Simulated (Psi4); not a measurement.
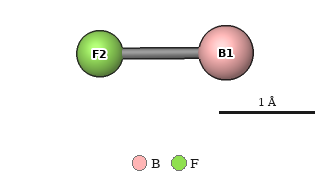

Figure 1. The structure (ball-and-stick view, seen on its broad side; atoms are numbered from 1 in the order of the input). Bond lengths as drawn: B–F 1.33 Å.

## Frequency calculation of BF (part 1 of 4)

The run: frequency calculation of BF (13768-60-0). Method and program: BLYP/6-31G, RKS, dispersion D4 (Psi4 1.11).

The geometry was optimised with BLYP/6-31G.

The input (calc.in)
```
memory 1.6 GB

molecule molecule1 {
  0 1
  B      0.000000     0.000000    -0.057292
  F      0.000000     0.000000     1.277590
  symmetry c1
}

set basis 6-31G
set reference rks
set t 298.15

freq('blyp-d4')
print_variables()
```

Machine: 1 thread of Intel Xeon (Granite Rapids), 128 GiB of memory available, shared host.

Run as:
```bash
psi4 -i calc.in -o calc.out -n 1
```

Output
```
Psi4 1.11 release

         ----------------------------------------------------------
                                   FINDIF
         ----------------------------------------------------------

  Using finite-differences of gradients to determine vibrational frequencies and
  normal modes. Resulting frequencies are only valid at stationary points.
    Generating geometries for use with 3-point formula.
    Displacement size will be 5.00e-03.
    Number of atoms is 2.
    Number of irreps is 1.
    Number of SALCs is 3.
    Translations projected? 1. Rotations projected? 0.
    Index of SALCs per irrep:
      1 :  0  1  2
    Number of SALCs per irrep:
      Irrep 1: 3
    Number of geometries (including reference) is 7.
    Number of displacements per irrep:
      Irrep 1: 6
 7 displacements needed ...

  //>>>>>>>>>>>>>>>>>>>>>>>>>>>>>>>>>>>//
  //    FiniteDifference Computations  //
  //<<<<<<<<<<<<<<<<<<<<<<<<<<<<<<<<<<<//

    -----------------------------------------------------------------------
                               Psi4 1.11 release

    h
    h
    h

    -----------------------------------------------------------------------

    Memory:     1.5 GiB
    Threads:    1
                ecpint, einsums, f̶o̶r̶t̶e̶, gauxc, gcp, g̶d̶m̶a̶, geometric, g̶p̶u̶_̶d̶f̶c̶c̶,
                i̶n̶t̶e̶g̶r̶a̶t̶o̶r̶x̶x̶, i̶p̶i̶, libefp, m̶d̶i̶, m̶p̶2̶d̶, m̶r̶c̶c̶, ooo,
                o̶p̶e̶n̶f̶e̶r̶m̶i̶o̶n̶p̶s̶i̶4̶, pcmsolver, p̶s̶i̶4̶f̶o̶c̶k̶c̶i̶, p̶s̶i̶x̶a̶s̶,
                p̶y̶e̶i̶n̶s̶u̶m̶s̶, r̶e̶s̶p̶, s̶i̶m̶i̶n̶t̶, s̶n̶s̶m̶p̶2̶,
                v̶2̶r̶d̶m̶_̶c̶a̶s̶s̶c̶f̶

gradient() will perform analytic gradient computation.

   => Loading Basis Set <=

    Name: 6-31G
    Role: ORBITAL
    Keyword: BASIS

   => BLYP-D4(BJ,EEQ)ATM: Empirical Dispersion <=

        a1 =       0.444889
        a2 =       4.093301
       alp =      16.000000
        s6 =       1.000000
        s8 =       2.340767
        s9 =       1.000000
        ga =       3.000000
        gc =       2.000000
        wf =       6.000000

         ---------------------------------------------------------
                                   SCF
                              RKS Reference
                        1 Threads,   1525 MiB Core
         ---------------------------------------------------------

  ==> Geometry <==

    Molecular point group: c1
    Full point group: C_inf_v

    Geometry (in Bohr), charge = 0, multiplicity = 1:

       Center              X                  Y                   Z               Mass
    ------------   -----------------  -----------------  -----------------  -----------------
         B            0.000000000000     0.000000000000    -1.597077572582    11.009305360000
         F            0.000000000000     0.000000000000     0.925483817222    18.998403162730

  Running in c1 symmetry.

  Rotational constants: A = ************  B =      1.35727  C =      1.35727 [cm^-1]
  Rotational constants: A = ************  B =  40689.95981  C =  40689.95981 [MHz]
  Nuclear repulsion =   17.839010849011377

  Charge       = 0
  Multiplicity = 1
  Electrons    = 14
  Nalpha       = 7
  Nbeta        = 7

  ==> Algorithm <==

  SCF Algorithm Type is DF.
  DIIS enabled.
  MOM disabled.
  Fractional occupation disabled.
  Guess Type is SAD.
  Energy threshold   = 1.00e-08
  Density threshold  = 1.00e-08
  Integral threshold = 1.00e-12

  ==> Primary Basis <==

  Basis Set: 6-31G
    Blend: 6-31G
    Number of shells: 10
    Number of basis functions: 18
    Number of Cartesian functions: 18
    Spherical Harmonics?: false
    Max angular momentum: 1

  ==> DFT Potential <==

   => LibXC <=

    Version 7.1.2

   => Composite Functional: BLYP-D4BJEEQATM <=

    BLYP GGA Exchange-Correlation Functional

    Deriv               =              1
    GGA                 =           TRUE
    Meta                =          FALSE

    Exchange Hybrid     =          FALSE
    MP2 Hybrid          =          FALSE

   => Exchange Functionals <=

    1.0000     XC_GGA_X_B88

   => Correlation Functionals <=

    1.0000     XC_GGA_C_LYP

   => LibXC Density Thresholds  <==

    XC_GGA_C_LYP:  1.00E-14
    XC_GGA_X_B88:  1.00E-15

   => Molecular Quadrature <=

    Radial Scheme          =       TREUTLER
    Pruning Scheme         =           NONE
    Nuclear Scheme         =       TREUTLER

    Blocking Scheme        =         OCTREE
    BS radius alpha        =              1
    Pruning alpha          =              1
    Radial Points          =             75
    Spherical Points       =            302
    Total Points           =          42974
    Total Blocks           =            381
    Max Points             =            256
    Max Functions          =             18
    Weights Tolerance      =       1.00E-15

   => Loading Basis Set <=

    Name: (6-31G AUX)
    Role: JKFIT
    Keyword: DF_BASIS_SCF

  ==> Integral Setup <==

  DFHelper Memory: AOs need 0.001 GiB; user supplied 1.096 GiB.
  SCF_SUBTYPE=INCORE selected. In-core MEM_DF algorithm will be used.
  Using in-core AOs.

  ==> MemDFJK: Density-Fitted J/K Matrices <==

    J tasked:                   Yes
    K tasked:                    No
    wK tasked:                   No
    Memory [MiB]:              1122
    Algorithm:                 Core
    Schwarz Cutoff:           1E-12
    Mask sparsity (%):       0.0000
    Fitting Condition:        1E-10

   => Auxiliary Basis Set <=

  Basis Set: (6-31G AUX)
    Blend: CC-PVDZ-JKFIT
    Number of shells: 48
    Number of basis functions: 162
    Number of Cartesian functions: 162
    Spherical Harmonics?: false
    Max angular momentum: 3

  Cached 100.0% of DFT collocation blocks in 0.021 [GiB].

  Minimum eigenvalue in the overlap matrix is 7.6113035498E-02.
  Reciprocal condition number of the overlap matrix is 2.5657682551E-02.
    Using symmetric orthogonalization.

  ==> Pre-Iterations <==

  SCF Guess: Superposition of Atomic Densities via on-the-fly atomic UHF (no occupation information).

   -------------------------
    Irrep   Nso     Nmo
   -------------------------
     A         18      18
   -------------------------
    Total      18      18
   -------------------------

  ==> Iterations <==

                           Total Energy        Delta E     RMS |[F,P]|

   @DF-RKS iter SAD:  -124.25597298745480   -1.24256e+02   0.00000e+00
   @DF-RKS iter   1:  -124.58335505074903   -3.27382e-01   1.49519e-02 ADIIS/DIIS
   @DF-RKS iter   2:  -124.51195615156550    7.13989e-02   3.07447e-02 ADIIS/DIIS
   @DF-RKS iter   3:  -124.60669402512150   -9.47379e-02   3.26343e-03 ADIIS/DIIS
   @DF-RKS iter   4:  -124.60929473840859   -2.60071e-03   7.22587e-04 ADIIS/DIIS
   @DF-RKS iter   5:  -124.60936440088302   -6.96625e-05   4.73411e-05 DIIS
   @DF-RKS iter   6:  -124.60936470741512   -3.06532e-07   8.16944e-07 DIIS
   @DF-RKS iter   7:  -124.60936470760259   -1.87470e-10   2.27528e-07 DIIS
   @DF-RKS iter   8:  -124.60936470760942   -6.82121e-12   3.88934e-09 DIIS
  Energy and wave function converged.

  ==> Post-Iterations <==

   Electrons on quadrature grid:
      Ntotal   =   14.0000033523 ; deviation = 3.352e-06

    Orbital Energies [Eh]
    ---------------------

    Doubly Occupied:

       1A    -24.369093     2A     -6.645517     3A     -1.158176
       4A     -0.514094     5A     -0.428773     6A     -0.428773
       7A     -0.235632

    Virtual:

       8A     -0.071275     9A     -0.071275    10A      0.117800
      11A      0.365874    12A      0.365874    13A      0.427080
      14A      0.485260    15A      1.119959    16A      1.119959
      17A      1.182306    18A      1.814358

    Final Occupation by Irrep:
              A
    DOCC [     7 ]
    NA   [     7 ]
    NB   [     7 ]

  @DF-RKS Final Energy:  -124.60936470760942

   => Energetics <=

    Nuclear Repulsion Energy =             17.8390108490113768
    One-Electron Energy =                -206.9650346677710502
    Two-Electron Energy =                  78.9305001554024841
    DFT Exchange-Correlation Energy =     -14.4129384384148800
    Empirical Dispersion Energy =          -0.0009026058373412
    VV10 Nonlocal Energy =                  0.0000000000000000
    Total Energy =                       -124.6093647076094157

Computation Completed

Properties will be evaluated at   0.000000,   0.000000,   0.000000 [a0]

Properties computed using the SCF density matrix

 Multipole Moments:

 ------------------------------------------------------------------------------------
     Multipole            Electronic (a.u.)      Nuclear  (a.u.)        Total (a.u.)
 ------------------------------------------------------------------------------------

 L = 1.  Multiply by 2.5417464519 to convert [e a0] to [Debye]
 Dipole X            :         -0.0000000            0.0000000           -0.0000000
 Dipole Y            :          0.0000000            0.0000000            0.0000000
 Dipole Z            :         -0.1110040            0.3439665            0.2329625
 Magnitude           :                                                    0.2329625

 ------------------------------------------------------------------------------------

	total time  =          1 seconds =       0.02 minutes

         ------------------------------------------------------------
                                   SCF GRAD
         ------------------------------------------------------------

  ==> Geometry <==

    Molecular point group: c1
    Full point group: C_inf_v

    Geometry (in Bohr), charge = 0, multiplicity = 1:

       Center              X                  Y                   Z               Mass
    ------------   -----------------  -----------------  -----------------  -----------------
         B            0.000000000000     0.000000000000    -1.597077572582    11.009305360000
         F            0.000000000000     0.000000000000     0.925483817222    18.998403162730

  Nuclear repulsion =   17.839010849011377

  ==> Basis Set <==

  Basis Set: 6-31G
    Blend: 6-31G
    Number of shells: 10
    Number of basis functions: 18
    Number of Cartesian functions: 18
    Spherical Harmonics?: false
    Max angular momentum: 1

  ==> DFJKGrad: Density-Fitted SCF Gradients <==

    Gradient:                    1
    J tasked:                  Yes
    K tasked:                   No
    wK tasked:                  No
    Integrals threads:           1
    Memory [MiB]:             1144
    Schwarz Cutoff:          1E-12
    Fitting Condition:       1E-10

   => Auxiliary Basis Set <=

  Basis Set: (6-31G AUX)
    Blend: CC-PVDZ-JKFIT
    Number of shells: 48
    Number of basis functions: 162
    Number of Cartesian functions: 162
    Spherical Harmonics?: false
    Max angular momentum: 3

   => Molecular Quadrature <=

    Radial Scheme          =       TREUTLER
    Pruning Scheme         =           NONE
    Nuclear Scheme         =       TREUTLER

    Blocking Scheme        =         OCTREE
    BS radius alpha        =              1
    Pruning alpha          =              1
    Radial Points          =             75
    Spherical Points       =            302
    Total Points           =          42974
    Total Blocks           =            381
    Max Points             =            256
    Max Functions          =             18
    Weights Tolerance      =       1.00E-15

  -Total Gradient:
     Atom            X                  Y                   Z
    ------   -----------------  -----------------  -----------------
       1       -0.000000000000    -0.000000000000     0.000084046420
       2        0.000000000000    -0.000000000000    -0.000126374897

	total time  =          0 seconds =       0.00 minutes

    Psi4 run time: 0:00:00.85

    -----------------------------------------------------------------------
                               Psi4 1.11 release

    h
    h
    h

    -----------------------------------------------------------------------

    Memory:     1.5 GiB
    Threads:    1
                ecpint, einsums, f̶o̶r̶t̶e̶, gauxc, gcp, g̶d̶m̶a̶, geometric, g̶p̶u̶_̶d̶f̶c̶c̶,
                i̶n̶t̶e̶g̶r̶a̶t̶o̶r̶x̶x̶, i̶p̶i̶, libefp, m̶d̶i̶, m̶p̶2̶d̶, m̶r̶c̶c̶, ooo,
                o̶p̶e̶n̶f̶e̶r̶m̶i̶o̶n̶p̶s̶i̶4̶, pcmsolver, p̶s̶i̶4̶f̶o̶c̶k̶c̶i̶, p̶s̶i̶x̶a̶s̶,
                p̶y̶e̶i̶n̶s̶u̶m̶s̶, r̶e̶s̶p̶, s̶i̶m̶i̶n̶t̶, s̶n̶s̶m̶p̶2̶,
                v̶2̶r̶d̶m̶_̶c̶a̶s̶s̶c̶f̶

gradient() will perform analytic gradient computation.

  ==> Geometry <==

    Molecular point group: c1
    Full point group: C_inf_v

    Geometry (in Bohr), charge = 0, multiplicity = 1:

       Center              X                  Y                   Z               Mass
    ------------   -----------------  -----------------  -----------------  -----------------
         B           -0.001199035879     0.000000000000    -1.597077572582    11.009305360000
         F            0.000694824298     0.000000000000     0.925483817222    18.998403162730

  Running in c1 symmetry.

  Rotational constants: A = ************  B =      1.35727  C =      1.35727 [cm^-1]
  Rotational constants: A = ************  B =  40689.93688  C =  40689.93688 [MHz]
  Nuclear repulsion =   17.839005821501573

  Charge       = 0
  Multiplicity = 1
  Electrons    = 14
  Nalpha       = 7
  Nbeta        = 7

   => Molecular Quadrature <=

    Radial Scheme          =       TREUTLER
    Pruning Scheme         =           NONE
    Nuclear Scheme         =       TREUTLER

    Blocking Scheme        =         OCTREE
    BS radius alpha        =              1
    Pruning alpha          =              1
    Radial Points          =             75
    Spherical Points       =            302
    Total Points           =          42974
    Total Blocks           =            372
    Max Points             =            254
    Max Functions          =             18
    Weights Tolerance      =       1.00E-15

   => Auxiliary Basis Set <=

  Basis Set: (6-31G AUX)
    Blend: CC-PVDZ-JKFIT
    Number of shells: 48
    Number of basis functions: 162
    Number of Cartesian functions: 162
    Spherical Harmonics?: false
    Max angular momentum: 3

  Cached 100.0% of DFT collocation blocks in 0.021 [GiB].

  Minimum eigenvalue in the overlap matrix is 7.6113078547E-02.
  Reciprocal condition number of the overlap matrix is 2.5657699892E-02.
    Using symmetric orthogonalization.

  ==> Iterations <==

                           Total Energy        Delta E     RMS |[F,P]|

   @DF-RKS iter SAD:  -124.25597268094276   -1.24256e+02   0.00000e+00
   @DF-RKS iter   1:  -124.58335504646551   -3.27382e-01   1.49519e-02 ADIIS/DIIS
   @DF-RKS iter   2:  -124.51195589902724    7.13991e-02   3.07447e-02 ADIIS/DIIS
   @DF-RKS iter   3:  -124.60669403088396   -9.47381e-02   3.26343e-03 ADIIS/DIIS
   @DF-RKS iter   4:  -124.60929473848780   -2.60071e-03   7.22587e-04 ADIIS/DIIS
   @DF-RKS iter   5:  -124.60936440101327   -6.96625e-05   4.73411e-05 DIIS
   @DF-RKS iter   6:  -124.60936470754552   -3.06532e-07   8.16943e-07 DIIS
   @DF-RKS iter   7:  -124.60936470773292   -1.87399e-10   2.27528e-07 DIIS
   @DF-RKS iter   8:  -124.60936470773983   -6.90648e-12   3.88934e-09 DIIS
  Energy and wave function converged.

  ==> Post-Iterations <==

   Electrons on quadrature grid:
      Ntotal   =   14.0000033523 ; deviation = 3.352e-06

    Final Occupation by Irrep:
              A
    DOCC [     7 ]
    NA   [     7 ]
    NB   [     7 ]

  @DF-RKS Final Energy:  -124.60936470773983

   => Energetics <=

    Nuclear Repulsion Energy =             17.8390058215015728
    One-Electron Energy =                -206.9650257914394729
    Two-Electron Energy =                  78.9304961643745457
    DFT Exchange-Correlation Energy =     -14.4129382963423822
    Empirical Dispersion Energy =          -0.0009026058340958
    VV10 Nonlocal Energy =                  0.0000000000000000
    Total Energy =                       -124.6093647077398288

Computation Completed

Properties will be evaluated at   0.000000,   0.000000,   0.000000 [a0]

Properties computed using the SCF density matrix

 Multipole Moments:

 ------------------------------------------------------------------------------------
     Multipole            Electronic (a.u.)      Nuclear  (a.u.)        Total (a.u.)
 ------------------------------------------------------------------------------------

 L = 1.  Multiply by 2.5417464519 to convert [e a0] to [Debye]
 Dipole X            :         -0.0000833            0.0002582            0.0001749
 Dipole Y            :          0.0000000            0.0000000            0.0000000
 Dipole Z            :         -0.1110047            0.3439665            0.2329618
 Magnitude           :                                                    0.2329619

 ------------------------------------------------------------------------------------

	total time  =          0 seconds =       0.00 minutes

         ------------------------------------------------------------
                                   SCF GRAD
         ------------------------------------------------------------

  ==> Geometry <==

    Molecular point group: c1
    Full point group: C_inf_v

    Geometry (in Bohr), charge = 0, multiplicity = 1:

       Center              X                  Y                   Z               Mass
    ------------   -----------------  -----------------  -----------------  -----------------
         B           -0.001199035879     0.000000000000    -1.597077572582    11.009305360000
         F            0.000694824298     0.000000000000     0.925483817222    18.998403162730

  Nuclear repulsion =   17.839005821501573

   => Molecular Quadrature <=
```

The Psi4 run behind this (2 atoms in its input) took 6.3 s (wall time) on one thread of Intel Xeon 6975P-C (Granite Rapids). The machine was shared with other jobs, which can slow a run.
